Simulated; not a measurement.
# Random alloy of the diamond Si-Ge line, x = 0.25 (64 atoms): from LDA to hybrid functionals, part 4 of 4

What does exact exchange change in random alloy of the diamond Si-Ge line, x = 0.25 (64 atoms)?

Kohn-Sham DFT, PBE, PAW (set soft_2), plane waves.

The cell: 48 Si and 16 Ge. The host structure and its lattice constant were typed by rule, without a check against the phase diagram. Sampling is at Γ alone, for a cell whose shortest periodic width is 11 Å.

So far. Step 9 (Functional B3LYP): Forces differ from the reference by 22 meV/Å r.m.s., 5.9 % of their size; the pressure by +0.59 GPa and the gap by +1.2 eV. It took 3.1 min and 20 cycles; the reference's time can't be set against it, since the two runs asked for unlike analyses. Step 10 (A changed input): The fault in the input: a grid far too coarse (support_functions.accuracy = "medium" and support_functions.spacing = 0.45). The fix is to leave the spacing at the level's default.

### 12. What the reference run shows

With the settings judged, the reference run is read for its physics.

Length of the force by element:

| element | coordination | atoms | mean length of the force (eV/Å) | spread | least | most |
| --- | --- | --- | --- | --- | --- | --- |
| Ge | all | 16 | 0.507 | 0.201 | 0.170 | 0.869 |
| Si | all | 48 | 0.614 | 0.231 | 0.170 | 1.02 |

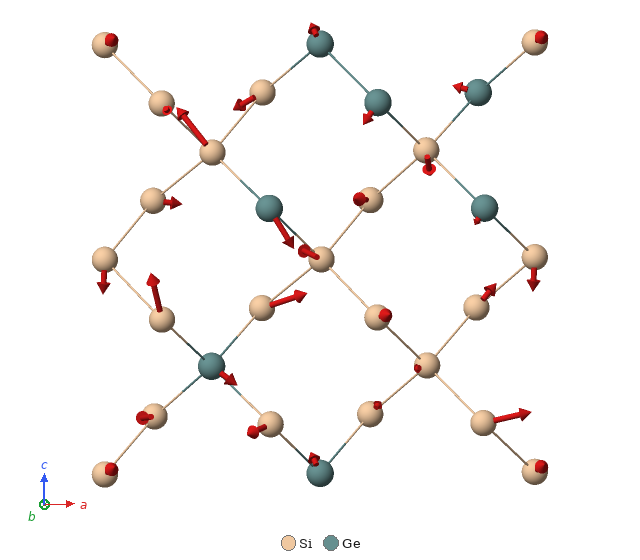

Forces as arrows; the longest in the cell is 1.02 eV/Å. Drawn is a slice 5 Å thick, seen along the normal of the ac plane.

Löwdin charges by element (they lack the spilled electrons, 0.032 e an atom on average):

| element | coordination | atoms | mean charge (e) | spread | least | most |
| --- | --- | --- | --- | --- | --- | --- |
| Ge | all | 16 | -0.0312 | 0.0195 | -0.0553 | -0.002 |
| Si | all | 48 | 0.0527 | 0.0196 | 0.024 | 0.104 |

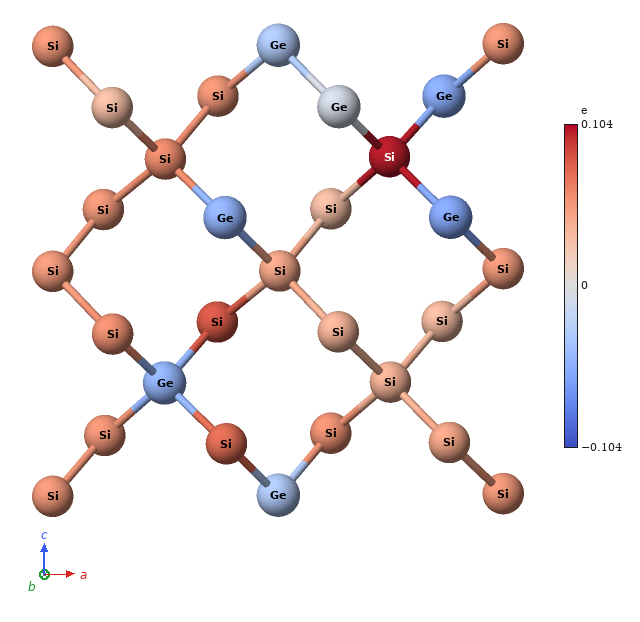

Atoms coloured by Löwdin charge. Drawn is a slice 5 Å thick, seen along the normal of the ac plane.

Charge against the make-up of the first shell:

| Ge neighbours of Ge | atoms | mean charge (e) |
| --- | --- | --- |
| 0 | 7 | -0.051 |
| 1 | 4 | -0.027 |
| 2 | 5 | -0.006 |

Density of states as counts of states in windows of 1 eV (from the Fermi level), total and the larger projections:

| from (eV) | to (eV) | total | Si p | Ge p | Si s | Ge s |
| --- | --- | --- | --- | --- | --- | --- |
| -14 | -13 | 0.0 | 0.0 | 0.0 | 0.0 | 0.0 |
| -13 | -12 | 2.0 | 0.0 | 0.0 | 1.2 | 0.7 |
| -12 | -11 | 12.0 | 2.3 | 0.8 | 5.2 | 3.7 |
| -11 | -10 | 30.6 | 6.2 | 2.2 | 15.8 | 6.3 |
| -10 | -9 | 1.4 | 0.2 | 0.1 | 1.0 | 0.1 |
| -9 | -8 | 34.0 | 9.4 | 3.3 | 16.0 | 5.1 |
| -8 | -7 | 10.0 | 4.7 | 1.6 | 3.2 | 0.4 |
| -7 | -6 | 15.4 | 5.9 | 2.1 | 5.2 | 2.0 |
| -6 | -5 | 8.6 | 3.4 | 1.2 | 3.7 | 0.2 |
| -5 | -4 | 55.7 | 36.3 | 12.1 | 5.3 | 1.5 |
| -4 | -3 | 16.3 | 11.9 | 3.7 | 0.5 | 0.1 |
| -3 | -2 | 24.0 | 18.2 | 5.6 | 0.0 | 0.0 |
| -2 | -1 | 40.0 | 29.4 | 10.2 | 0.0 | 0.0 |
| -1 | 0 | 6.0 | 4.2 | 1.6 | 0.0 | 0.0 |
| 0 | 1 | 32.0 | 13.4 | 3.6 | 8.7 | 3.1 |
| 1 | 2 | 21.4 | 10.3 | 2.6 | 4.5 | 1.6 |
| 2 | 3 | 28.9 | 13.3 | 4.1 | 3.7 | 0.9 |

The curve was stored every 0.10 eV, coarse against its broadening of 0.08 eV, so these counts are rough.

Between -25 and -14 eV lie 160 more states.

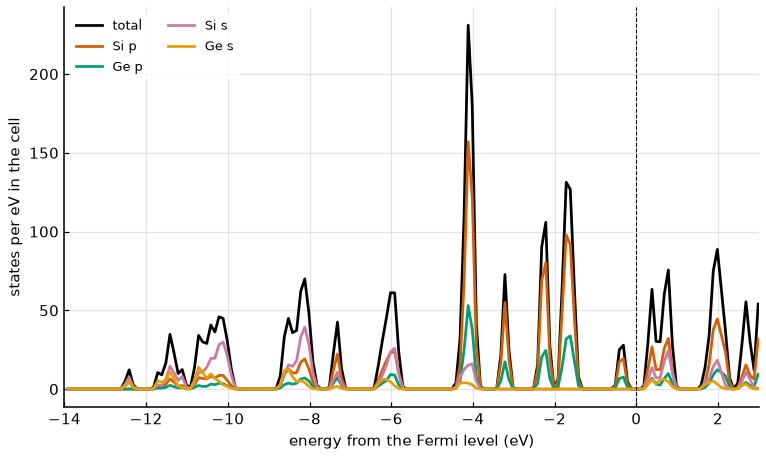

Total and projected density of states, with the broadening of the input.

The levels nearest the highest filled one (over half full), pooled over k-points and spins:

| level less the highest filled one (eV) | occupation |
| --- | --- |
| -1.24 | 2 |
| -1.23 | 2 |
| -1.20 | 2 |
| -0.0635 | 2 |
| -0.0605 | 2 |
| 0 | 2 |
| 0.645 | 0 |
| 0.666 | 0 |
| 0.678 | 0 |
| 0.702 | 0 |
| 0.732 | 0 |
| 0.757 | 0 |

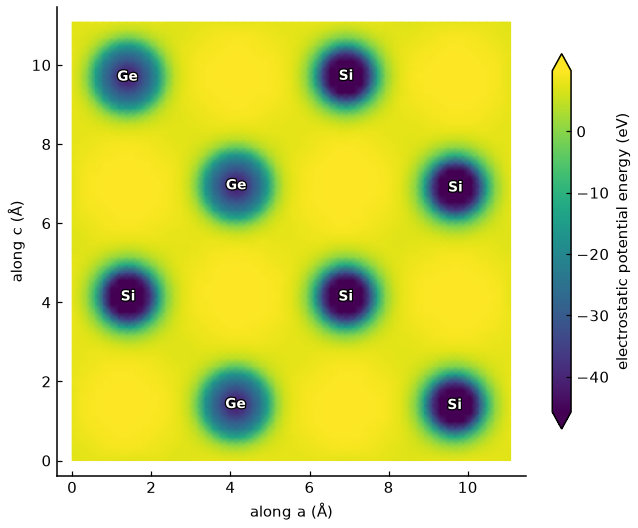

Electrostatic potential energy in the ac plane at fractional y = 0.000, with atoms of Si and Ge within 0.2 Å of it. With pseudopotentials it is smooth inside the atoms' cores, unlike the true potential. The map starts off the cell's origin, so that atoms lie inside it.

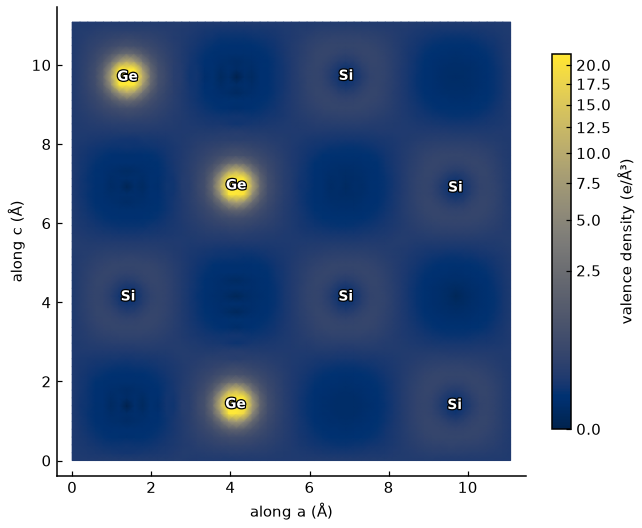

Valence density in the ac plane at fractional y = 0.000, with atoms of Si and Ge within 0.2 Å of it. It is the smooth field of the valence electrons, not physical close to the nuclei. The map starts off the cell's origin, so that atoms lie inside it. The colour scale is stretched toward low values.

Mean Löwdin charges: Ge -0.03, Si +0.05 e (they miss 0.49 % of the electrons, so they add up to more than the cell's charge). Charges this small depend on the projection, at times even in sign. The charge on Ge changes by +0.022 e for each Ge neighbour that takes the place of another kind, on average. The largest share in the top eV of filled states is Si p (72 % of the projected weight), and in the lowest eV of empty states Si p (46 % of the projected weight).

### 13. Local order

These statistics describe the geometry on which the runs were made.

Density 3.06 g/cm³, 21.27 Å³ an atom.

g(r), total and by pair (bins of 0.2 Å):

| r (Å) | total | Si-Si | Si-Ge | Ge-Ge |
| --- | --- | --- | --- | --- |
| 2.30 | 2.92 | 2.60 | 3.62 | 1.50 |
| 2.50 | 2.96 | 3.19 | 2.51 | 3.60 |
| 2.70 | 0.00 | 0.00 | 0.00 | 0.00 |
| 2.90 | 0.00 | 0.00 | 0.00 | 0.00 |
| 3.10 | 0.00 | 0.00 | 0.00 | 0.00 |
| 3.30 | 0.00 | 0.00 | 0.00 | 0.00 |
| 3.50 | 0.00 | 0.00 | 0.00 | 0.00 |
| 3.70 | 0.00 | 0.00 | 0.00 | 0.00 |
| 3.90 | 6.62 | 6.62 | 6.62 | 6.64 |
| 4.10 | 0.00 | 0.00 | 0.00 | 0.00 |
| 4.30 | 0.00 | 0.00 | 0.00 | 0.00 |
| 4.50 | 2.83 | 2.86 | 2.90 | 2.23 |
| 4.70 | 1.98 | 1.86 | 2.17 | 1.78 |
| 4.90 | 0.00 | 0.00 | 0.00 | 0.00 |
| 5.10 | 0.00 | 0.00 | 0.00 | 0.00 |
| 5.30 | 0.00 | 0.00 | 0.00 | 0.00 |
| 5.50 | 1.63 | 1.52 | 1.93 | 0.82 |
| 5.70 | 0.03 | 0.04 | 0.00 | 0.00 |
| 5.90 | 0.13 | 0.17 | 0.10 | 0.00 |
| 6.10 | 2.65 | 2.67 | 2.53 | 3.25 |
| 6.30 | 0.00 | 0.00 | 0.00 | 0.00 |
| 6.50 | 0.00 | 0.00 | 0.00 | 0.00 |
| 6.70 | 3.10 | 3.02 | 3.26 | 2.96 |
| 6.90 | 1.30 | 1.35 | 1.27 | 1.09 |
| 7.10 | 1.34 | 1.29 | 1.46 | 1.24 |
| 7.30 | 1.26 | 1.28 | 1.27 | 1.05 |
| 7.50 | 0.00 | 0.00 | 0.00 | 0.00 |
| 7.70 | 0.10 | 0.11 | 0.09 | 0.00 |

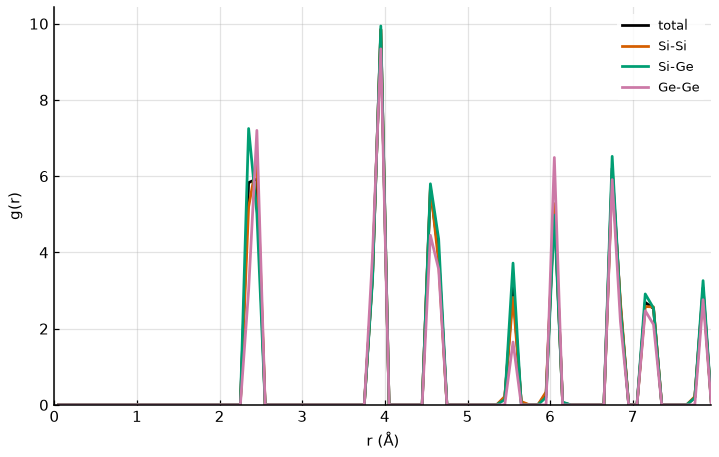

Pair distribution functions.

Bonds by pair of elements; cutoffs follow the first minimum of g(r), held within bounds set by covalent radii, and pairs that aren't listed don't count as bonded:

| pair A-B | cutoff (Å) | bonds | mean length (Å) | spread (Å) | shortest (Å) | B about A | A about B |
| --- | --- | --- | --- | --- | --- | --- | --- |
| Si-Si | 2.83 | 71 | 2.40 | 0.029 | 2.31 | 2.96 | 2.96 |
| Si-Ge | 2.83 | 50 | 2.40 | 0.024 | 2.35 | 1.04 | 3.12 |
| Ge-Ge | 2.83 | 7 | 2.40 | 0.017 | 2.38 | 0.875 | 0.875 |

How many atoms have how many bonded neighbours:

| element | mean | 4 |
| --- | --- | --- |
| Ge | 4 | 16 |
| Si | 4 | 48 |

Rings of the network by King's shortest-path rule, up to 12 atoms, one path for each pair of neighbours; H, halogens, alkali and alkaline-earth atoms are left out, and the last column divides by all other atoms, bonded or not:

| ring size (atoms) | rings | per network atom |
| --- | --- | --- |
| 6 | 126 | 1.97 |

Counting bonds as in the table, all Ge atoms have 4 and all Si atoms have 4 bonded neighbours. All rings counted have 6 atoms.

The surroundings of Si37, whose charge lies farthest from its element's mean, nearest first, numbered as they follow in the input and with coordinates relative to it.

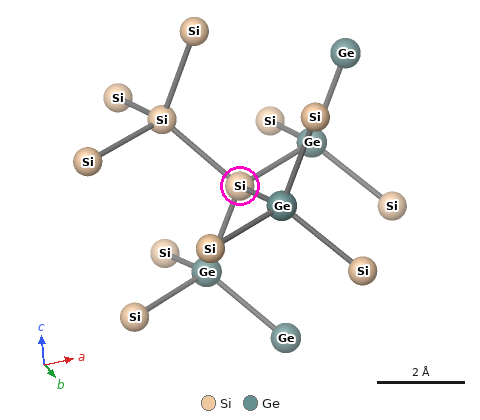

The atoms of the table, within 4.0 Å (arrows a, b, c point along x, y, z); some may hide others; the central atom is ringed.

| atom | x | y | z | distance (Å) | bonds | Löwdin charge (e) | Fx | Fy | Fz (eV/Å) |
| --- | --- | --- | --- | --- | --- | --- | --- | --- | --- |
| Si37 | 0.00 | 0.00 | 0.00 | 0.00 | 4 | 0.10 | 0.03 | -0.13 | 0.68 |
| Ge34 | -1.37 | 1.38 | -1.33 | 2.35 | 4 | -0.02 | -0.62 | -0.22 | -0.18 |
| Ge56 | 1.39 | -1.37 | -1.35 | 2.37 | 4 | -0.05 | 0.20 | -0.19 | -0.14 |
| Si52 | -1.34 | -1.38 | 1.41 | 2.38 | 4 | 0.03 | -0.55 | -0.18 | 0.03 |
| Ge38 | 1.40 | 1.40 | 1.40 | 2.42 | 4 | -0.03 | -0.20 | -0.09 | -0.16 |
| Ge39 | 0.01 | 2.74 | -2.74 | 3.88 | 4 | 0.00 | 0.47 | 0.28 | 0.05 |
| Si55 | 0.01 | -2.78 | -2.73 | 3.90 | 4 | 0.07 | -0.40 | 0.15 | -0.18 |
| Si33 | -2.77 | 0.00 | -2.76 | 3.91 | 4 | 0.05 | -0.25 | -0.30 | 0.05 |
| Si19 | 2.77 | -2.76 | 0.04 | 3.91 | 4 | 0.05 | 0.30 | -0.34 | 0.08 |
| Si35 | -2.76 | 2.78 | 0.01 | 3.92 | 4 | 0.05 | -0.35 | 0.09 | 0.54 |
| Si1 | 2.81 | -0.01 | -2.75 | 3.93 | 4 | 0.07 | -0.67 | 0.74 | -0.06 |
| Si47 | 0.02 | 2.77 | 2.79 | 3.94 | 4 | 0.07 | -0.60 | 0.04 | 0.05 |
| Si3 | 2.81 | 2.76 | 0.03 | 3.94 | 4 | 0.05 | -0.24 | 0.62 | -0.63 |
| Si63 | 0.02 | -2.77 | 2.80 | 3.94 | 4 | 0.03 | 0.19 | 0.14 | -0.12 |
| Si41 | -2.77 | -0.02 | 2.82 | 3.95 | 4 | 0.02 | 0.12 | 0.20 | -0.34 |
| Ge9 | 2.79 | -0.01 | 2.80 | 3.95 | 4 | -0.01 | -0.31 | -0.30 | -0.08 |
| Si51 | -2.77 | -2.82 | 0.05 | 3.95 | 4 | 0.03 | 0.21 | 0.65 | -0.22 |

The column of bonds counts only the pairs Si-Si within 2.83 Å, Si-Ge within 2.83 Å, Ge-Ge within 2.83 Å; other neighbours, such as metal atoms beside each other in a compound, aren't counted, and periodic images can show an atom twice.

### 14. Outcome

* free energy per atom: -1550.4670 eV/atom
* density: 3.061 g/cm³
* pressure: 0.3067 GPa
* r.m.s. force component: 0.3636 eV/Å
* gap (highest filled to lowest empty level): 0.6453 eV
* wall time of the 9 DFT runs: 24 min

In words: In order of size, the gap is 0.529 eV (LDA), 0.531 eV (PBEsol), 0.645 eV (PBE), 0.842 eV (r2SCAN), 1.25 eV (HSE06), 1.88 eV (B3LYP) and 1.93 eV (PBE0). Among the changes of functional, dispersion, potentials or spin set against this reference that can be judged, functional LDA moves the forces most, by 49 meV/Å r.m.s. (13 %). Left aside here: functional HSE06, support functions (23 meV/Å). The gap changes by +0.61 eV with HSE06.

The highest filled and lowest empty levels differ by 0.645 eV at Γ alone; the mesh holds the band edges only if they fold onto it, so the gap at this level can be narrower or closed, while semilocal functionals tend to narrow gaps against experiment. Counting bonds as in the table, all Ge atoms have 4 and all Si atoms have 4 bonded neighbours.

What to keep in mind: The geometry was built by rule, was displaced at random and isn't relaxed at this level: its force components are 0.36 eV/Å r.m.s.

Measured cost of this study's runs, whether or not they are used above (Si3Ge, 64 atoms, k-mesh 1×1×1), all on 4 threads of Intel Xeon Platinum 8259CL at 2.50GHz (Skylake/Cascade Lake), shared host:

| run | level | cutoff | wall time |
| --- | --- | --- | --- |
| SCF and DOS | PBE | 420 eV | 15 s |
| SCF and DOS | HSE06 | 420 eV | 2.7 min |
| SCF and DOS | r2SCAN | 500 eV | 33 s |
| SCF and DOS | LDA | 420 eV | 9.4 s |
| SCF and DOS | HSE06, medium-accuracy support functions | 420 eV | 13 min |
| SCF and DOS | PBE0 | 420 eV | 3 min |
| SCF and DOS | PBEsol | 420 eV | 11 s |
| SCF and DOS | B3LYP | 420 eV | 3.1 min |
| SCF (altered settings) | PBE, medium-accuracy support functions | 420 eV | 43 s |

[Hosts, paths, dates, database ids (printed as entryN), source tags and the programs' standing remarks are cut or masked in the printed files.]
